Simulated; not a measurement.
This input was run:

```
crystal:
  lattice:
    - [4.3440208384, 0.0, -0.500192543]
    - [0.0, 4.0494004828, 0.0]
    - [-0.915082896, 0.0, 11.455017972]
  atoms:
    - { symbol: Li, position: [-0.0878724604, 0.0, 0.0816222394] }
    - { symbol: Li, position: [0.423856431, 0.0, 0.5806526502] }
    - { symbol: Au, position: [0.9216299507, 0.5, 0.5858680264] }
    - { symbol: I, position: [0.4127656595, 0.5, 0.0837653674] }
    - { symbol: I, position: [0.6572910242, 0.5, 0.7676430912] }
    - { symbol: I, position: [0.1721293949, 0.5, 0.4004496255] }
kpoints:
  mp_grid: { grid: [6, 8, 4] }
  band_path:
    path:
      - [0.0, 0.0, 0.0]
      - [0.0, -0.5, 0.0]
      - [0.0, -0.5, -0.5]
      - [0.0, 0.0, -0.5]
      - [-0.5, 0.0, 0.0]
      - [-0.5, -0.5, 0.0]
      - [-0.5, -0.5, 0.5]
      - [-0.5, 0.0, 0.5]
    npoints: 1
hamiltonian:
  xc: r2scan
  dispersion: rvv10
scf:
  occupations: { method: fermi_dirac, width: 0.03 }
  n_extra_bands: 5
output:
  forces: true
  stress: true
  eigenvalues: true
```

Run as:
```bash
dft run input.yaml --threads 2 --pin off --max-ram 2211MiB --backend cpu --events-out ev --progress --plain --runs-dir out
```

What will the density of states look like?

There is a gap; over the k points computed it is 1.90 eV (indirect; the smallest direct gap is 2.15 eV). The upper group of valence states starts about 5.3 eV under the valence-band top (which lies at −1.0 eV on this axis), with a gap beneath it; it holds about 28 electrons a cell. Within the window shown, the tallest peak of the filled states lies 2.9 eV under the valence-band top, at about 11 states per eV and cell.

Spin-orbit coupling is left out, which matters for Au and I.

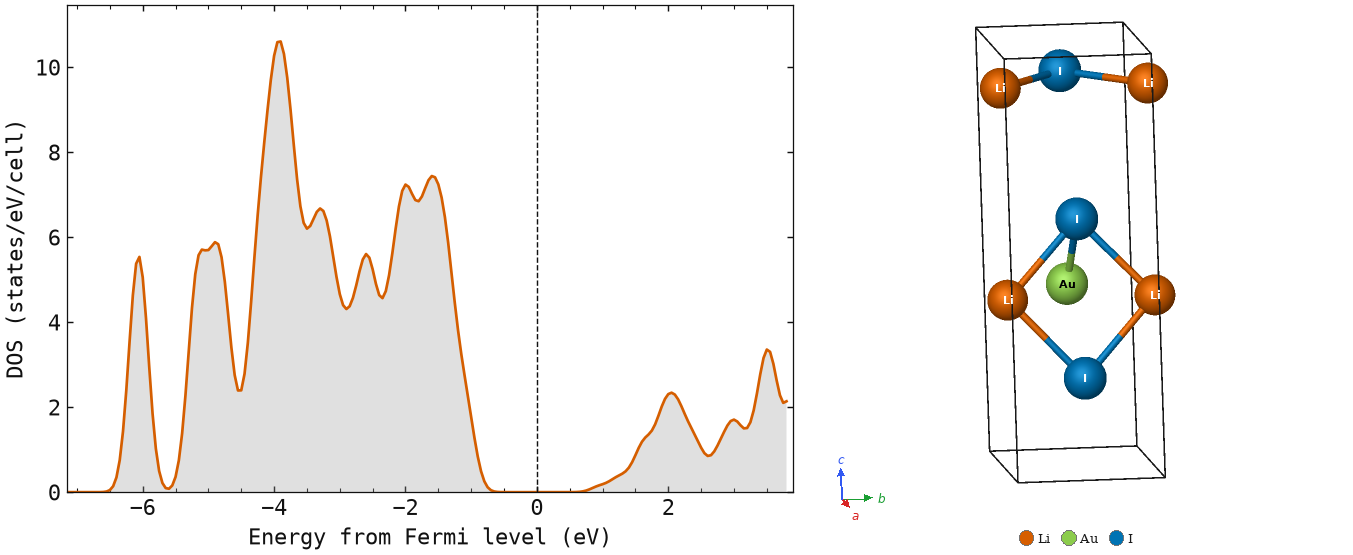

Density of states, beside the structure. Energies are counted from the Fermi level. The curve is built from the levels of the k mesh with Gaussians 0.3 eV wide, which also blur the band edges.

The r2SCAN+rVV10 single point behind this (6 atoms in its input) took 59 s of wall time on 2 threads of Intel Xeon Platinum 8488C (Sapphire Rapids). The host was shared with other jobs. The program was a development build.
